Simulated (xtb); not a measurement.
Geometry relaxation, with input and output: TiP$_{2}$H$_{6}$Cl$_{4}$ (part 1 of 4)

System: TiP$_{2}$H$_{6}$Cl$_{4}$ (cis-Ti(PH3)2Cl4), SMILES [PH3]->[Ti](<-[PH3])([Cl])([Cl])([Cl])[Cl].
Method: GFN2-xTB (xtb 6.7.1).

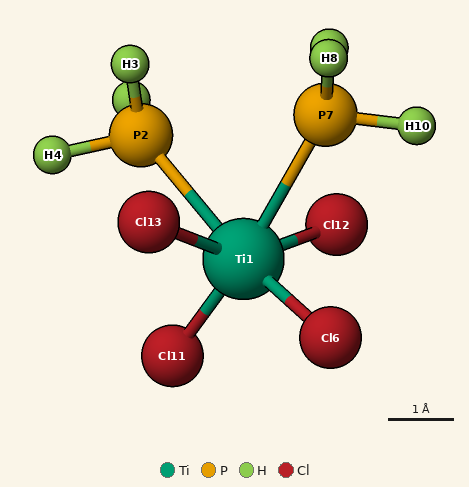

The starting structure (ball-and-stick view, seen at a tilt; atoms are numbered from 1 in the order of the input). Sticks mark near contacts. Bond lengths as drawn: Cl–Ti 2.10 to 2.26 Å, H–P 1.31 to 1.42 Å and P–Ti 2.66 to 2.69 Å.

### Summary

- outcome: converged
- electrons treated: 48
- total energy: −28.191957 hartree
- dispersion energy: −0.017461 hartree
- basis functions: 76
- HOMO: −11.53 eV
- LUMO: −9.27 eV
- dipole moment: 4.42 D
- hardware: 1 thread of Intel Xeon @ 2.70GHz, 189 GiB of memory available, shared host
- peak memory: 0.071 GiB

Settings chosen away from the usual ones: method = gfn2-xtb; task = optimise; x = {"model_hessian": "lindh-d2"}; opt_level = tight; partner = base.

### Input file (mol.xyz)
```
13
start
Ti    -0.99955     0.01501    -0.97707
P     -0.70987     0.32013     1.65414
H      0.20643    -0.38798     2.27147
H     -1.74300    -0.23364     2.42159
H     -0.68450     1.40443     2.46969
Cl    -0.80248    -0.73264    -3.10532
P      1.66167    -0.26600    -0.69498
H      2.62973    -1.26164    -0.49254
H      2.27285     0.57191     0.18219
H      2.37661     0.21299    -1.82144
Cl    -3.03746     0.50337    -0.86771
Cl    -0.10961     1.94113    -1.22241
Cl    -1.02770    -2.03974    -0.04948
```

### File xcontrol
```
$chrg 0
$spin 0
$opt
   hessian=lindh-d2
$end
```

Launched with:
```bash
xtb mol.xyz --gfn 2 -I xcontrol -o tight | tee xtb.out
```

### Log
```
* xtb version 6.7.1
   ID    Z sym.   atoms
    1   22 Ti     1
    2   15 P      2, 7
    3    1 H      3-5, 8-10
    4   17 Cl     6, 11-13

           -------------------------------------------------
          |                Calculation Setup                |
           -------------------------------------------------

          program call               : xtb mol.xyz --gfn 2 -I xcontrol -o tight
          coordinate file            : mol.xyz
          omp threads                :                     1

           -------------------------------------------------
          |                 G F N 2 - x T B                 |
           -------------------------------------------------

      * Hamiltonian:
        H0-scaling (s, p, d)           1.850000    2.230000    2.230000
        zeta-weighting                 0.500000
      * Dispersion:
        s8                             2.700000
        a1                             0.520000
        a2                             5.000000
        s9                             5.000000
      * Repulsion:
        kExp                           1.500000    1.000000
        rExp                           1.000000
      * Coulomb:
        alpha                          2.000000
        third order                    shell-resolved
        anisotropic                    true
        a3                             3.000000
        a5                             4.000000
        cn-shift                       1.200000
        cn-exp                         4.000000
        max-rad                        5.000000

          ...................................................
          :                      SETUP                      :
          :.................................................:
          :  # basis functions                  76          :
          :  # atomic orbitals                  69          :
          :  # shells                           27          :
          :  # electrons                        48          :
          :  max. iterations                   250          :
          :  Hamiltonian                  GFN2-xTB          :
          :  restarted?                      false          :
          :  GBSA solvation                  false          :
          :  PC potential                    false          :
          :  electronic temp.          300.0000000     K    :
          :  accuracy                    1.0000000          :
          :  -> integral cutoff          0.2500000E+02      :
          :  -> integral neglect         0.1000000E-07      :
          :  -> SCF convergence          0.1000000E-05 Eh   :
          :  -> wf. convergence          0.1000000E-03 e    :
          :  Broyden damping             0.4000000          :
          :  net charge                          0          :
          :  unpaired electrons                  0          :
          ...................................................

 iter      E             dE          RMSdq      gap      omega  full diag
   1    -28.2595558 -0.282596E+02  0.503E+00    1.89       0.0  T
   2    -28.2758505 -0.162947E-01  0.282E+00    2.47       1.0  T
   3    -28.2782293 -0.237881E-02  0.128E+00    2.09       1.0  T
   4    -28.2788137 -0.584395E-03  0.824E-01    2.32       1.0  T
   5    -28.2800119 -0.119816E-02  0.211E-01    2.21       1.0  T
   6    -28.2800866 -0.747694E-04  0.121E-01    2.21       1.0  T
   7    -28.2801452 -0.585750E-04  0.736E-02    2.22       1.0  T
   8    -28.2801754 -0.301292E-04  0.406E-02    2.23       1.0  T
   9    -28.2801827 -0.734148E-05  0.214E-02    2.22       1.3  T
  10    -28.2801843 -0.163757E-05  0.126E-02    2.23       2.2  T
  11    -28.2801852 -0.890443E-06  0.557E-03    2.23       5.0  T
  12    -28.2801854 -0.149315E-06  0.280E-03    2.23       9.9  T
  13    -28.2801854 -0.294403E-07  0.132E-03    2.23      21.0  T
  14    -28.2801854 -0.400242E-08  0.706E-04    2.23      39.3  T
  15    -28.2801854 -0.180599E-08  0.244E-04    2.23     113.5  T

   *** convergence criteria satisfied after 15 iterations ***

         #    Occupation            Energy/Eh            Energy/eV
      -------------------------------------------------------------
         1        2.0000           -1.1037562             -30.0347
       ...           ...                  ...                  ...
        18        2.0000           -0.4443875             -12.0924
        19        2.0000           -0.4372657             -11.8986
        20        2.0000           -0.4335900             -11.7986
        21        2.0000           -0.4282687             -11.6538
        22        2.0000           -0.4262286             -11.5983
        23        2.0000           -0.4244301             -11.5493
        24        2.0000           -0.4225325             -11.4977 (HOMO)
        25                         -0.3407330              -9.2718 (LUMO)
        26                         -0.3376686              -9.1884
        27                         -0.3290228              -8.9532
        28                         -0.2940992              -8.0028
        29                         -0.2754913              -7.4965
       ...                                ...                  ...
        69                          1.9295801              52.5065
      -------------------------------------------------------------
                  HL-Gap            0.0817995 Eh            2.2259 eV
             Fermi-level           -0.3816327 Eh          -10.3848 eV

 SCC (total)                   0 d,  0 h,  0 min,  0.025 sec
 SCC setup                      ...        0 min,  0.000 sec (  0.413%)
 Dispersion                     ...        0 min,  0.000 sec (  0.168%)
 classical contributions        ...        0 min,  0.000 sec (  0.067%)
 integral evaluation            ...        0 min,  0.004 sec ( 15.175%)
 iterations                     ...        0 min,  0.013 sec ( 54.431%)
 molecular gradient             ...        0 min,  0.007 sec ( 28.987%)
 printout                       ...        0 min,  0.000 sec (  0.718%)

         :::::::::::::::::::::::::::::::::::::::::::::::::::::
         ::                     SUMMARY                     ::
         :::::::::::::::::::::::::::::::::::::::::::::::::::::
         :: total energy             -28.181339372222 Eh    ::
         :: gradient norm              0.078326015092 Eh/a0 ::
         :: HOMO-LUMO gap              2.225878157597 eV    ::
         ::.................................................::
         :: SCC energy               -28.280085270461 Eh    ::
         :: -> isotropic ES            0.066891630016 Eh    ::
         :: -> anisotropic ES         -0.006328031860 Eh    ::
         :: -> anisotropic XC          0.000473171854 Eh    ::
         :: -> dispersion             -0.017600476064 Eh    ::
         :: repulsion energy           0.098745898239 Eh    ::
         :: add. restraining           0.000000000000 Eh    ::
         :: total charge              -0.000000000000 e     ::
         :::::::::::::::::::::::::::::::::::::::::::::::::::::

      -----------------------------------------------------------
     |                   =====================                   |
     |                        A N C O P T                        |
     |                   =====================                   |
     |               Approximate Normal Coordinate               |
     |                Rational Function Optimizer                |
      -----------------------------------------------------------
      -----------------------------------------------------------
     |                   =====================                   |
     |                        A N C O P T                        |
     |                   =====================                   |
     |               Approximate Normal Coordinate               |
     |                Rational Function Optimizer                |
      -----------------------------------------------------------

          ...................................................
          :                      SETUP                      :
          :.................................................:
          :   optimization level             tight          :
          :   max. optcycles                   200          :
          :   ANC micro-cycles                  20          :
          :   degrees of freedom                33          :
          :.................................................:
          :   RF solver                   davidson          :
          :   write xtbopt.log                true          :
          :   linear?                        false          :
          :   energy convergence         0.1000000E-05 Eh   :
          :   grad. convergence          0.8000000E-03 Eh/α :
          :   maxmium RF displ.          1.0000000          :
          :   Hlow (freq-cutoff)         0.1000000E-01      :
          :   Hmax (freq-cutoff)         5.0000000          :
          :   S6 in model hess.         20.0000000          :
          ...................................................

generating ANC from exact Hessian ...
Using Lindh-Hessian
 Shifting diagonal of input Hessian by    9.9665260211528987E-003
 Lowest  eigenvalues of input Hessian
    0.000000    0.000000    0.000000    0.000000    0.000000    0.000000
    0.010000    0.010008    0.010026    0.010066    0.010242    0.010454
    0.010522    0.010661    0.010877    0.010960    0.010976    0.011164
 Highest eigenvalues
    0.610794    0.651115    0.657831    0.768417    0.770388    0.928471

........................................................................
.............................. CYCLE    1 ..............................
........................................................................

 iter      E             dE          RMSdq      gap      omega  full diag
   1    -28.2801854 -0.282802E+02  0.115E-04    2.23       0.0  T
   2    -28.2801854 -0.191491E-10  0.852E-05    2.23     325.4  T
   3    -28.2801854 -0.114433E-10  0.721E-05    2.23     384.8  T
     SCC iter.                  ...        0 min,  0.003 sec
     gradient                   ...        0 min,  0.007 sec
 * total energy  :   -28.1813394 Eh     change       -0.1588383E-09 Eh
   gradient norm :     0.0783257 Eh/α   predicted     0.0000000E+00 (-100.00%)
   displ. norm   :     0.3259894 α      lambda       -0.1640857E-01
   maximum displ.:     0.1685079 α      in ANC's #25, #26, #20, ...

........................................................................
.............................. CYCLE    2 ..............................
........................................................................

 iter      E             dE          RMSdq      gap      omega  full diag
   1    -28.2803880 -0.282804E+02  0.695E-01    2.34       0.0  T
   2    -28.2812003 -0.812296E-03  0.491E-01    2.33       1.0  T
   3    -28.2812677 -0.674071E-04  0.296E-01    2.31       1.0  T
   4    -28.2812803 -0.125536E-04  0.110E-01    2.32       1.0  T
   5    -28.2812934 -0.130826E-04  0.690E-02    2.30       1.0  T
   6    -28.2813026 -0.925629E-05  0.270E-02    2.31       1.0  T
   7    -28.2813051 -0.247471E-05  0.116E-02    2.31       2.4  T
   8    -28.2813056 -0.464984E-06  0.572E-03    2.31       4.8  T
   9    -28.2813056 -0.600615E-07  0.266E-03    2.31      10.4  T
  10    -28.2813056 -0.234642E-07  0.156E-03    2.32      17.7  T
  11    -28.2813057 -0.143582E-07  0.851E-04    2.32      32.6  T
  12    -28.2813057 -0.549015E-08  0.282E-04    2.32      98.4  T
     SCC iter.                  ...        0 min,  0.011 sec
     gradient                   ...        0 min,  0.007 sec
 * total energy  :   -28.1902506 Eh     change       -0.8911227E-02 Eh
   gradient norm :     0.0251838 Eh/α   predicted    -0.9076140E-02 (   1.85%)
   displ. norm   :     0.2296596 α      lambda       -0.1968802E-02
   maximum displ.:     0.0920484 α      in ANC's #17, #15, #2, ...

........................................................................
.............................. CYCLE    3 ..............................
........................................................................

 iter      E             dE          RMSdq      gap      omega  full diag
   1    -28.2791845 -0.282792E+02  0.294E-01    2.29       0.0  T
   2    -28.2792557 -0.712717E-04  0.165E-01    2.31       1.0  T
   3    -28.2792629 -0.712165E-05  0.926E-02    2.30       1.0  T
   4    -28.2792684 -0.556886E-05  0.541E-02    2.31       1.0  T
   5    -28.2792733 -0.482839E-05  0.192E-02    2.30       1.4  T
   6    -28.2792739 -0.591597E-06  0.105E-02    2.30       2.7  T
   7    -28.2792742 -0.382383E-06  0.541E-03    2.30       5.1  T
   8    -28.2792744 -0.132842E-06  0.211E-03    2.30      13.2  T
   9    -28.2792744 -0.169605E-07  0.134E-03    2.30      20.7  T
  10    -28.2792744 -0.926331E-08  0.909E-04    2.30      30.5  T
  11    -28.2792744 -0.521355E-08  0.412E-04    2.30      67.3  T
     SCC iter.                  ...        0 min,  0.012 sec
     gradient                   ...        0 min,  0.007 sec
 * total energy  :   -28.1911195 Eh     change       -0.8688911E-03 Eh
   gradient norm :     0.0061406 Eh/α   predicted    -0.1036323E-02 (  19.27%)
   displ. norm   :     0.1764295 α      lambda       -0.5653396E-03
   maximum displ.:     0.0803851 α      in ANC's #14, #2, #17, ...

........................................................................
.............................. CYCLE    4 ..............................
........................................................................

 iter      E             dE          RMSdq      gap      omega  full diag
   1    -28.2779282 -0.282779E+02  0.204E-01    2.28       0.0  T
   2    -28.2779603 -0.321236E-04  0.132E-01    2.26       1.0  T
   3    -28.2779657 -0.544942E-05  0.814E-02    2.27       1.0  T
   4    -28.2779725 -0.678783E-05  0.478E-02    2.26       1.0  T
   5    -28.2779761 -0.356300E-05  0.171E-02    2.27       1.6  T
   6    -28.2779767 -0.667246E-06  0.106E-02    2.27       2.6  T
   7    -28.2779773 -0.519050E-06  0.419E-03    2.27       6.6  T
   8    -28.2779773 -0.801121E-07  0.220E-03    2.27      12.6  T
   9    -28.2779774 -0.225924E-07  0.149E-03    2.27      18.6  T
  10    -28.2779774 -0.119539E-07  0.728E-04    2.27      38.1  T
  11    -28.2779774 -0.303758E-08  0.299E-04    2.27      92.7  T
     SCC iter.                  ...        0 min,  0.009 sec
     gradient                   ...        0 min,  0.007 sec
 * total energy  :   -28.1912929 Eh     change       -0.1733936E-03 Eh
   gradient norm :     0.0039409 Eh/α   predicted    -0.2914689E-03 (  68.10%)
   displ. norm   :     0.1260555 α      lambda       -0.2810247E-03
   maximum displ.:     0.0546906 α      in ANC's #2, #1, #10, ...

........................................................................
.............................. CYCLE    5 ..............................
........................................................................
```

Timing: the xtb run behind this (13 atoms in its input) took 0.35 s on one thread of Intel Xeon at 2.7 GHz. The machine was shared with other jobs, which can slow a run.
